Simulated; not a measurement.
## 2H-WTe2 monolayer in a perpendicular field

Wanted: the out-of-plane response of the 2H-WTe2 monolayer. A positive field points along +c.

Method: plane-wave DFT, PBE-D3(BJ), built-in PAW (set soft_1); PAW set soft_1.

### Step 1. The structure

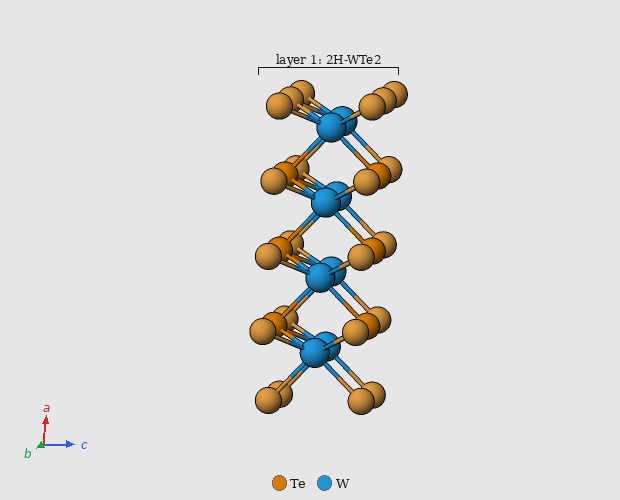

The starting structure, seen from the side, with the c axis across the page (tellurium orange, tungsten blue). 3×1×1 cells are drawn. Some periodic images of atoms are drawn too.

The cell holds 3 atoms: 2 Te and 1 W. Cell: a = 3.550 Å, b = 3.550 Å, c = 38.984 Å, α = 90.0°, β = 90.0°, γ = 120.0°. Vacuum lies along c.

### Step 2. Relaxation

The starting cell is a guess, so the in-plane lattice and the atoms are relaxed first, with the slab cut off from its images along the normal.

input.yaml reads:

```yaml
crystal:
  lattice:
    - [3.55, 0.0, 0.0]
    - [-1.775, 3.0743901834, 0.0]
    - [0.0, 0.0, 38.9836318417]
  atoms:
    - { symbol: Te, position: [0.3333333333, 0.6666666667, 0.4489063531] }
    - { symbol: W, position: [0.0, 0.0, 0.5] }
    - { symbol: Te, position: [0.3333333333, 0.6666666667, 0.5510936469] }
  periodic: [true, true, false]
kpoints:
  mp_grid: { grid: [12, 12, 1] }
hamiltonian:
  xc: pbe
  dispersion: d3bj
  pseudopotentials: { kind: paw, paw: { folder: soft_1 } }
scf:
  occupations: { method: fermi_dirac, width: 0.05 }
  convergence: { dr2_threshold: 1.0e-09 }
relax:
  f_tol: 0.004
  max_steps: 90
  cell: {}
output:
  write_potential: true
  write_density: true
  volumetric_format: npy
```

Run with:

```bash
$ dft run input.yaml --threads 2 --pin off --max-ram 3072MiB --backend cpu --events-out ev --progress --plain --runs-dir out
```

Numbers of over 12 decimals in the logs are rounded to 6 here.

Output:

```text
Warning: relax.cell: scf.convergence.dr2_threshold = 1e-9 eV is looser than the 1.53419757502e-10 eV advised for a relaxation that steers and ends on the stress (1e-10 eV for each atom of the cell: 3, times the square of relax.cell.stress_2d_tol = 0.05 N/m over 14.0 Å (the atoms' height at the walk's start and 5 Å past either face), 3.576e-2 GPa, over a crystal's default 0.05). What an SCF threshold leaves in a stress goes as its square root, and in the free energy as the threshold itself, and one threshold admits the most on a small cell: [figures from the program's tests cut] Set scf.convergence.dr2_threshold to 1.53419757502e-10 eV or tighter. [rest of the remark cut]
Engine: dft, x86_64-unknown-linux-gnu
Pseudopotentials: kind: paw
Pseudopotential: Te, paw, valence charge 16, recommended cutoff 420 eV (normal), soft_1/Te.paw
Pseudopotential: W, paw, valence charge 14, recommended cutoff 420 eV (normal), soft_1/W.paw
Functional definition: PBE
  parameter kappa = 0.804
  parameter beta = 0.066725
  exchange = pbe_x(kappa = kappa, mu = beta*pi^2/3)
  correlation = pbe_c(beta = beta)
Crystal: 3 atoms, lattice volume = 425.471 Å³
Basis set: ecut = 420 eV, 8213 PW (Γ), exchange–correlation on 48×48×540 points (8 copies of the dense FFT grid, shifted against one another)
Bands: 28, of which v1, the nominal top of the filled ones, is band 23 counted from 1 (22 counted from 0)
Symmetry: 12 space group operations
Space group: P-6m2 (ITA 187), of the structure as read, at distance tolerance 7.5e-5 Å
k-points: 19 of 144 (time reversal used)
Non-local potential: Te, projectors of the file, l = 0: 2, l = 1: 2, l = 2: 2, l = 3: 1
Non-local potential: W, projectors of the file, l = 0: 3, l = 1: 2, l = 2: 2, l = 3: 1
PAW form: soft (Blöchl's): semilocal exchange-correlation on the pseudo side does not see the compensation charge
PAW one-centre angular grid: Te, 590 points (default); XC on 64 Gauss nodes
PAW one-centre angular grid: W, 590 points (default); XC on 64 Gauss nodes
Initial density: superposition of atomic densities (neutral atoms: chi_scale 0, normalization atom)
Initial wavefunctions: pseudopotential atomic-orbital guess
Functional: x = pbe(κ = 0.804, μ = 0.219515), c = pbe(β = 0.066725)
SCF iter   1: F=—  HF=-24347.317999 eV  |F-HF|=—  |Δ(HF+E_count)|=         —  Δρ=1.13e-2  dr2=2.13e0  ethr=3.10e-3  ⟨swp⟩=18.2  Hψ=4187  notcnv=0
preconditioner: auto → Resta (q_TF=auto, 1.883 Å⁻¹)  ε∞=2.2  [insulator: Δε(μ)=1.121 eV  Ē_g=7.059 eV  σ=0.050 eV  W_gap=1.00  n_scr=22 (ndim 8)  ℏωp=7.6 eV  f_vac=0.783  D(μ)=0.00/eV (n_scr^D=0)  ε∞_Penn≈2.2  vacuum switching on, ρ_ref=3.6e-3 e/Å³]
SCF iter   2: F=—  HF=-24347.235339 eV  |F-HF|=—  |Δ(HF+E_count)|=   8.27e-2  Δρ=1.30e-2  dr2=2.56e0  ethr=3.10e-3  ⟨swp⟩=4.4  Hψ=1227  notcnv=0  defer=3
SCF iter   3: F=—  HF=-24346.990987 eV  |F-HF|=—  |Δ(HF+E_count)|=   2.44e-1  Δρ=5.09e-3  dr2=4.00e-1  ethr=3.10e-3  ⟨swp⟩=3.8  Hψ=953  notcnv=0  defer=3
SCF iter   4: F=—  HF=-24346.946823 eV  |F-HF|=—  |Δ(HF+E_count)|=   4.42e-2  Δρ=2.01e-3  dr2=2.66e-2  ethr=8.69e-4  ⟨swp⟩=2.8  Hψ=888  notcnv=0  defer=2
SCF iter   5: F=—  HF=-24346.945323 eV  |F-HF|=—  |Δ(HF+E_count)|=   1.50e-3  Δρ=5.46e-4  dr2=6.30e-4  ethr=5.79e-5  ⟨swp⟩=3.2  Hψ=1144  notcnv=0  defer=2
SCF iter   6: F=—  HF=-24346.945514 eV  |F-HF|=—  |Δ(HF+E_count)|=   1.91e-4  Δρ=2.06e-4  dr2=3.10e-4  ethr=1.37e-6  ⟨swp⟩=3.7  Hψ=1222  notcnv=0  defer=2
SCF iter   7: F=—  HF=-24346.945414 eV  |F-HF|=—  |Δ(HF+E_count)|=   9.99e-5  Δρ=4.15e-5  dr2=1.57e-5  ethr=6.74e-7  ⟨swp⟩=3.8  Hψ=1148  notcnv=0  defer=2
SCF iter   8: F=—  HF=-24346.945404 eV  |F-HF|=—  |Δ(HF+E_count)|=   1.03e-5  Δρ=9.39e-6  dr2=5.03e-7  ethr=3.42e-8  ⟨swp⟩=3.2  Hψ=1097  notcnv=0  defer=2
SCF iter   9: F=—  HF=-24346.945424 eV  |F-HF|=—  |Δ(HF+E_count)|=   2.08e-5  Δρ=1.32e-6  dr2=1.39e-8  ethr=1.09e-9  ⟨swp⟩=4.5  Hψ=1280  notcnv=0  defer=2
SCF iter  10: F=-24346.945424 eV  HF=-24346.945424 eV  |F-HF|=1.13e-10  |Δ(HF+E_count)|=   1.52e-9  Δρ=2.39e-7  dr2=5.82e-10  ethr=2.17e-12  ⟨swp⟩=11.8  Hψ=4988  notcnv=0
SCF 1 converged in 10 iterations: F = -24346.945424 eV  dr2 = 5.82e-10
  greatest PAW one-centre occupation: 0.999 electrons in one spin orbital (limit 2), on the W atom at site 1 (counted from 0), in its partial waves of l = 0
relax step   1: F+E_penalty+E_count = -24346.94542430 eV  Δ(F+E_penalty+E_count) = +0.000e0 eV  max|allowed force component| = 2.089e0 eV/Å  Δτ_max = 0.0000 Å  P = -5.395 N/m  Ω = 425.471 Å³  fix = [c, alpha, beta]  reactions: c -0.000 N/m  (10 SCF iters, accepted)
Crystal: 3 atoms, lattice volume = 420.959 Å³
Basis set: ecut = 420 eV, 8129 PW (Γ), exchange–correlation on 48×48×540 points (8 copies of the dense FFT grid, shifted against one another)
Initial density: handed on by an earlier stage of this run
Initial wavefunctions: those handed on with the density
iter 1 solved again at ethr=7.47e-4 eV; its pass at ethr=3.10e-3 eV (dr2=3.44e-1 eV) is discarded
SCF iter   1: F=—  HF=-24347.417337 eV  |F-HF|=—  |Δ(HF+E_count)|=         —  Δρ=6.51e-3  dr2=3.49e-1  ethr=7.47e-4  ⟨swp⟩=2.0  Hψ=4187  notcnv=0
preconditioner: auto → Resta (q_TF=auto, 1.886 Å⁻¹)  ε∞=2.0  [insulator: Δε(μ)=0.999 eV  Ē_g=7.529 eV  σ=0.050 eV  W_gap=1.00  n_scr=22 (ndim 8)  ℏωp=7.7 eV  f_vac=0.799  D(μ)=0.00/eV (n_scr^D=0)  ε∞_Penn≈2.0  vacuum switching on, ρ_ref=4.1e-3 e/Å³]
SCF iter   2: F=—  HF=-24347.432106 eV  |F-HF|=—  |Δ(HF+E_count)|=   1.48e-2  Δρ=5.51e-3  dr2=5.24e-1  ethr=7.47e-4  ⟨swp⟩=4.2  Hψ=1001  notcnv=0
SCF iter   3: F=—  HF=-24347.368383 eV  |F-HF|=—  |Δ(HF+E_count)|=   6.37e-2  Δρ=2.21e-3  dr2=1.72e-2  ethr=7.47e-4  ⟨swp⟩=3.9  Hψ=1081  notcnv=0  defer=3
SCF iter   4: F=—  HF=-24347.364546 eV  |F-HF|=—  |Δ(HF+E_count)|=   3.84e-3  Δρ=4.32e-4  dr2=4.84e-4  ethr=3.74e-5  ⟨swp⟩=3.3  Hψ=938  notcnv=0  defer=3
SCF iter   5: F=—  HF=-24347.364517 eV  |F-HF|=—  |Δ(HF+E_count)|=   2.98e-5  Δρ=1.07e-4  dr2=7.46e-5  ethr=1.05e-6  ⟨swp⟩=3.7  Hψ=1156  notcnv=0  defer=3
SCF iter   6: F=—  HF=-24347.364521 eV  |F-HF|=—  |Δ(HF+E_count)|=   4.85e-6  Δρ=2.10e-5  dr2=1.67e-6  ethr=1.62e-7  ⟨swp⟩=2.5  Hψ=701  notcnv=0  defer=3
SCF iter   7: F=—  HF=-24347.364538 eV  |F-HF|=—  |Δ(HF+E_count)|=   1.69e-5  Δρ=4.34e-6  dr2=9.48e-8  ethr=3.64e-9  ⟨swp⟩=3.1  Hψ=1137  notcnv=0  defer=3
SCF iter   8: F=—  HF=-24347.364538 eV  |F-HF|=—  |Δ(HF+E_count)|=   1.60e-8  Δρ=9.22e-7  dr2=5.23e-9  ethr=2.06e-10  ⟨swp⟩=3.3  Hψ=1252  notcnv=0  defer=3
SCF iter   9: F=—  HF=-24347.364538 eV  |F-HF|=—  |Δ(HF+E_count)|=  6.11e-10  Δρ=4.74e-7  dr2=1.44e-9  ethr=2.17e-12  ⟨swp⟩=13.6  Hψ=4266  notcnv=0
SCF iter  10: F=-24347.364538 eV  HF=-24347.364538 eV  |F-HF|=7.28e-12  |Δ(HF+E_count)|=  2.87e-10  Δρ=6.57e-8  dr2=1.68e-11  ethr=2.17e-12  ⟨swp⟩=10.6  Hψ=3438  notcnv=0
SCF 2 converged in 10 iterations: F = -24347.364538 eV  dr2 = 1.68e-11
relax step   2: F+E_penalty+E_count = -24347.36453832 eV  Δ(F+E_penalty+E_count) = -4.191e-1 eV  max|allowed force component| = 2.927e-1 eV/Å  Δτ_max = 0.1959 Å  P = -0.037 N/m  Ω = 420.959 Å³  energy of the carried Pulay correction = +1.835e-4 eV  fix = [c, alpha, beta]  reactions: c -0.000 N/m  (10 SCF iters, accepted)
Crystal: 3 atoms, lattice volume = 416.210 Å³
Basis set: ecut = 420 eV, 8081 PW (Γ), exchange–correlation on 48×48×540 points (8 copies of the dense FFT grid, shifted against one another)
iter 1 solved again at ethr=7.61e-6 eV; its pass at ethr=3.10e-3 eV (dr2=3.50e-3 eV) is discarded
SCF iter   1: F=—  HF=-24347.373380 eV  |F-HF|=—  |Δ(HF+E_count)|=         —  Δρ=8.87e-4  dr2=3.23e-3  ethr=7.61e-6  ⟨swp⟩=3.5  Hψ=4080  notcnv=0
preconditioner: auto → Resta (q_TF=auto, 1.890 Å⁻¹)  ε∞=2.0  [insulator: Δε(μ)=1.213 eV  Ē_g=7.572 eV  σ=0.050 eV  W_gap=1.00  n_scr=22 (ndim 8)  ℏωp=7.7 eV  f_vac=0.794  D(μ)=0.00/eV (n_scr^D=0)  ε∞_Penn≈2.0  vacuum switching on, ρ_ref=4.2e-3 e/Å³]
SCF iter   2: F=—  HF=-24347.372812 eV  |F-HF|=—  |Δ(HF+E_count)|=   5.68e-4  Δρ=4.29e-4  dr2=1.38e-3  ethr=7.03e-6  ⟨swp⟩=3.1  Hψ=827  notcnv=0
SCF iter   3: F=—  HF=-24347.372841 eV  |F-HF|=—  |Δ(HF+E_count)|=   2.89e-5  Δρ=3.94e-4  dr2=1.72e-3  ethr=3.00e-6  ⟨swp⟩=3.1  Hψ=900  notcnv=0
SCF iter   4: F=—  HF=-24347.372648 eV  |F-HF|=—  |Δ(HF+E_count)|=   1.93e-4  Δρ=1.07e-4  dr2=2.54e-5  ethr=3.00e-6  ⟨swp⟩=2.8  Hψ=760  notcnv=0
SCF iter   5: F=—  HF=-24347.372654 eV  |F-HF|=—  |Δ(HF+E_count)|=   5.60e-6  Δρ=1.90e-5  dr2=2.40e-6  ethr=5.52e-8  ⟨swp⟩=4.0  Hψ=1208  notcnv=0
SCF iter   6: F=—  HF=-24347.372670 eV  |F-HF|=—  |Δ(HF+E_count)|=   1.62e-5  Δρ=4.43e-6  dr2=1.69e-7  ethr=5.22e-9  ⟨swp⟩=2.8  Hψ=963  notcnv=0
SCF iter   7: F=—  HF=-24347.372670 eV  |F-HF|=—  |Δ(HF+E_count)|=   5.17e-9  Δρ=1.13e-6  dr2=1.40e-8  ethr=3.67e-10  ⟨swp⟩=3.8  Hψ=1143  notcnv=0
SCF iter   8: F=-24347.372670 eV  HF=-24347.372670 eV  |F-HF|=1.24e-10  |Δ(HF+E_count)|=  6.91e-10  Δρ=1.76e-7  dr2=1.39e-10  ethr=2.17e-12  ⟨swp⟩=12.4  Hψ=4845  notcnv=0
SCF 3 converged in 8 iterations: F = -24347.372670 eV  dr2 = 1.39e-10
relax step   3: F+E_penalty+E_count = -24347.37266977 eV  Δ(F+E_penalty+E_count) = -8.131e-3 eV  max|allowed force component| = 7.374e-2 eV/Å  Δτ_max = 0.0326 Å  P = -0.196 N/m  Ω = 416.210 Å³  energy of the carried Pulay correction = +3.802e-4 eV  fix = [c, alpha, beta]  reactions: c -0.000 N/m  (8 SCF iters, accepted)
[...]
relax step   4: F+E_penalty+E_count = -24347.37306696 eV  Δ(F+E_penalty+E_count) = -3.972e-4 eV  max|allowed force component| = 2.324e-3 eV/Å  Δτ_max = 0.0044 Å  P = -0.007 N/m  Ω = 415.923 Å³  energy of the carried Pulay correction = +3.922e-4 eV  fix = [c, alpha, beta]  reactions: c -0.000 N/m  (7 SCF iters, accepted)
Initial wavefunctions: pseudopotential atomic-orbital guess (no wavefunctions were taken with the density)
iter 1 solved again at ethr=8.88e-8 eV; its pass at ethr=3.10e-3 eV (dr2=4.08e-5 eV) is discarded
SCF iter   1: F=—  HF=-24347.372608 eV  |F-HF|=—  |Δ(HF+E_count)|=         —  Δρ=1.43e-5  dr2=1.83e-7  ethr=8.88e-8  ⟨swp⟩=7.4  Hψ=6695  notcnv=0
preconditioner: auto → Resta (q_TF=auto, 1.890 Å⁻¹)  ε∞=2.0  [insulator: Δε(μ)=1.198 eV  Ē_g=7.579 eV  σ=0.050 eV  W_gap=1.00  n_scr=22 (ndim 8)  ℏωp=7.7 eV  f_vac=0.795  D(μ)=0.00/eV (n_scr^D=0)  ε∞_Penn≈2.0  vacuum switching on, ρ_ref=4.2e-3 e/Å³]
SCF iter   2: F=—  HF=-24347.372633 eV  |F-HF|=—  |Δ(HF+E_count)|=   2.46e-5  Δρ=6.62e-6  dr2=3.45e-8  ethr=3.98e-10  ⟨swp⟩=4.5  Hψ=1520  notcnv=0
SCF iter   3: F=—  HF=-24347.372633 eV  |F-HF|=—  |Δ(HF+E_count)|=   4.63e-8  Δρ=2.51e-6  dr2=6.55e-8  ethr=7.51e-11  ⟨swp⟩=3.7  Hψ=1183  notcnv=0
SCF iter   4: F=—  HF=-24347.372633 eV  |F-HF|=—  |Δ(HF+E_count)|=   5.62e-9  Δρ=1.18e-6  dr2=4.14e-9  ethr=7.51e-11  ⟨swp⟩=3.1  Hψ=801  notcnv=0
SCF iter   5: F=-24347.372633 eV  HF=-24347.372633 eV  |F-HF|=2.00e-10  |Δ(HF+E_count)|=   1.22e-9  Δρ=2.99e-7  dr2=8.93e-11  ethr=2.17e-12  ⟨swp⟩=16.1  Hψ=5176  notcnv=0
SCF 5 converged in 5 iterations: F = -24347.372633 eV  dr2 = 8.93e-11
relax step   5: F+E_penalty+E_count = -24347.37263269 eV  Δ(F+E_penalty+E_count) = +4.343e-4 eV  max|allowed force component| = 2.174e-3 eV/Å  Δτ_max = 0.0000 Å  P = -0.005 N/m  Ω = 415.923 Å³  fix = [c, alpha, beta]  reactions: c -0.000 N/m  stress off target by 5.28e-3 N/m on what of the cell is left free  SCF on the basis re-selected at this cell (its energy is not comparable with the rows above)  (5 SCF iters)
basis re-selected at this cell: Δ(F+E_penalty+E_count) = +4.343e-4 eV, ΔP = +0.002 N/m vs the last step (what re-selecting the basis moved, of the pressure what is left beyond the Pulay correction that the steps carried, after the strain that the cell walked since its last selection, with what the two solves' SCF thresholds leave and, on support functions, any second-order correction that the steps lacked; it is no m [...]
SCF converged after 5 iterations
Free energy (F): -24347.372633 eV
Harris-Foulkes:  -24347.372633 eV  (|F-HF|=2.00e-10)
Internal energy: -24347.372632 eV  (E = F + TS)
E sigma→0 (E₀):  -24347.372633 eV
Entropy (-TS):   -0.000000 eV (-0.000 meV/atom)
Fermi energy:    -4.052207 eV
--- Per-component energies (eV) ---
  E_band       = -1404.736258
  E_kinetic    = 767.829326
  E_local      = -145397.012058  (includes V_loc(G=0)·N_el)
  E_nonlocal   = 108.293963
  E_hartree    = 72254.241594
  E_xc         = -512.195851
  E_vxc        = -434.811959  (∫ρ·V_xc dr)
  E_paw        = -17922.306453  (= ΣΔE_a)
  E_vpaw       = -957.519740  (= ΣTr[D̂ρ^β])
  E_aug_tail   = 0.000321  (compensation charges beyond the density's cutoff)
  E_ewald      = 66354.942086
  E_disp       = -1.165561  (pairwise vdW)
  E_smearing   = -0.000000  (= −TS)
  E_closure    = -0.000000  (closes the sum)
  Σ components = -24347.372633   (vs F -24347.372633, Δ=0.00e0)
--- Forces (eV/Å), atoms counted from 1 ---
  atom   1  Te    -0.00000000    -0.00000000     0.00217374
  atom   2  W      0.00000000     0.00000000     0.00000000
  atom   3  Te     0.00000000    -0.00000000    -0.00217374
  max |Σ_I F_I| component: 1.67e-16 eV/Å
--- 2D stress c σ (N/m, compression-positive) ---
       -0.005282       0.000000       0.000000
        0.000000      -0.005282       0.000000
        0.000000       0.000000      -0.000000
  P = ½ c Tr σ = -0.0053 N/m
--- Band table (eV; the first three rows and the last of 19) ---
  k-point 0: bands = [... 19 lower, -6.4007, -5.4802, -5.4802, -5.2770, -1.4580, -1.4580, -1.1929, -1.1929, ... 1 higher]
  k-point 1: bands = [... 19 lower, -6.3140, -5.6305, -5.4970, -5.2776, -1.8294, -1.8148, -1.4026, -1.3422, ... 1 higher]
  k-point 2: bands = [... 19 lower, -6.0712, -5.9920, -5.7110, -5.3485, -2.6576, -2.2658, -1.8716, -1.0921, ... 1 higher]
  k-point 18: bands = [... 19 lower, -7.9331, -7.8496, -6.6059, -4.6419, -3.4442, -2.6350, -1.7185, -0.4608, ... 1 higher]
  the weakly bound empty levels are not read free of the cell's end (no_gap_told)
--- Relaxed structure (4 steps of the walk, 4 accepted, 1 SCFs on fresh bases) ---
  F+E_penalty+E_count = -24347.37263269 eV   max|allowed force component| = 2.174e-3 eV/Å   (the final SCF, on the basis selected at the relaxed cell)
  cell:  # Å, volume = 415.9229 Å³
    - [3.509942, 0.0, 0]
    - [-1.754971, 3.039699, 0]
    - [0, 0, 38.9836318417]
  atoms:
    - { symbol: Te, position: [0.333333, 0.666667, 0.453209] }
    - { symbol: W, position: [0, -2.8783559898885975e-17, 0.5] }
    - { symbol: Te, position: [0.333333, 0.666667, 0.546791] }
```

The job ended after 30 s (2 threads of AMD EPYC 9R14 (Zen 4), shared host; peak memory 0.72 GiB; 57 s of CPU time).

Step by step:

```csv
step,energy less that of the first step (eV),largest force component (eV/Å),volume (Å³)
1,0.0000,2.0888,425.47
2,-0.4191,0.2927,420.96
3,-0.4272,0.0737,416.21
4,-0.4276,0.0023,415.92
5*,-0.4272,0.0022,415.92
```

Relaxation steps marked * repeat the geometry before them on a plane-wave basis chosen anew for their cell, so energy and pressure can jump there.

Forces are held to the 12 operations that the run works with; a distortion that breaks them can't arise in this run.

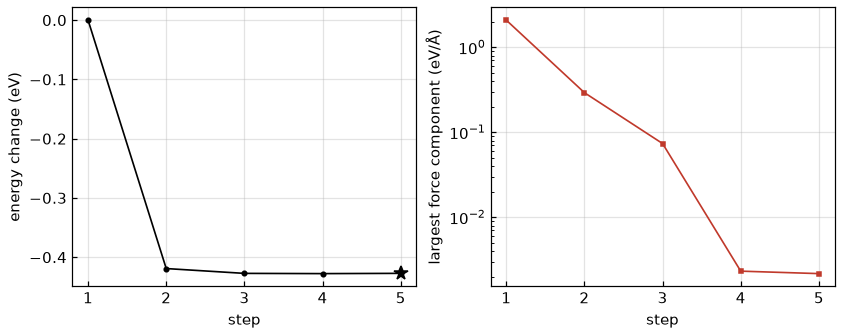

Energy and largest force along the relaxation. Stars mark steps on a basis chosen anew.

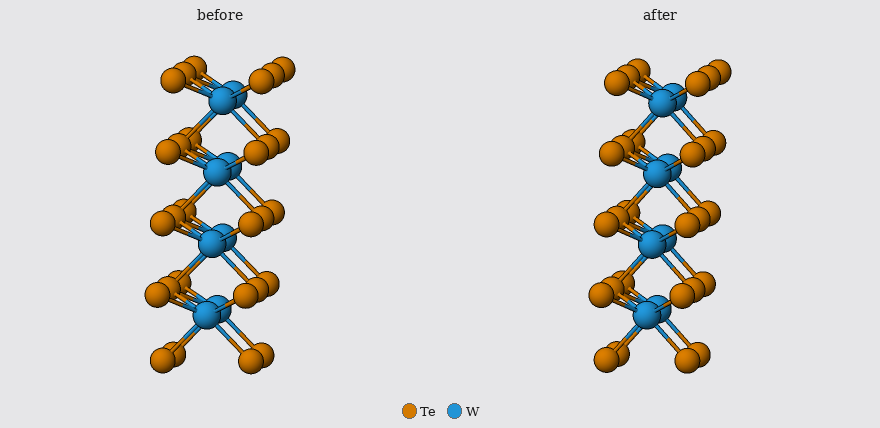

Before and after, at one scale.

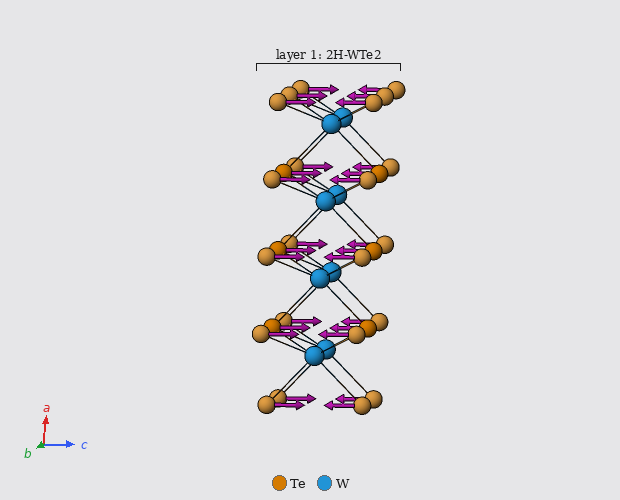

Displacements in the relaxation, exaggerated, measured against the changing cell; the longest in the cell stands for 0.17 Å. 3×1×1 cells are drawn. Some periodic images of atoms are drawn too.

```
cell as run  before  after  change
      a (Å)   3.550  3.510  -1.1 %
      b (Å)   3.550  3.510  -1.1 %
```

The atoms that moved most (Å, along periodic axes as changes of fractional coordinates times the final cell, across vacuum about the mean position):

```
atom     dx     dy      dz  length
 Te3  0.000  0.000  -0.168   0.168
 Te1  0.000  0.000   0.168   0.168
```

The relaxed structure:

```cif
data_structure
_symmetry_space_group_name_H-M 'P 1'
_symmetry_Int_Tables_number 1
_cell_length_a 3.5099
_cell_length_b 3.5099
_cell_length_c 38.9836
_cell_angle_alpha 90.000
_cell_angle_beta 90.000
_cell_angle_gamma 120.000
_cell_volume 415.92
loop_
_atom_site_label
_atom_site_type_symbol
_atom_site_fract_x
_atom_site_fract_y
_atom_site_fract_z
_atom_site_occupancy
Te1 Te 0.33333 0.66667 0.45321 1
W2 W 0.00000 0.00000 0.50000 1
Te3 Te 0.33333 0.66667 0.54679 1
```

The lattice constant a goes from 3.550 to 3.510 Å.

[end of part 1 of 2]

[Logs are printed without paths, hosts, clocks, repeated set-up lines and the standing remarks that a program may print on its own settings, such as how far it seeks lower states.]

[Hosts, paths, dates, database ids (printed as entryN), source tags and the programs' standing remarks are cut or masked in the printed files.]

[Maps of the electrostatic potential energy from the program leave out the sawtooth potential of an applied field or a dipole correction, so their vacuum need not be flat; planar profiles and work functions include it.]
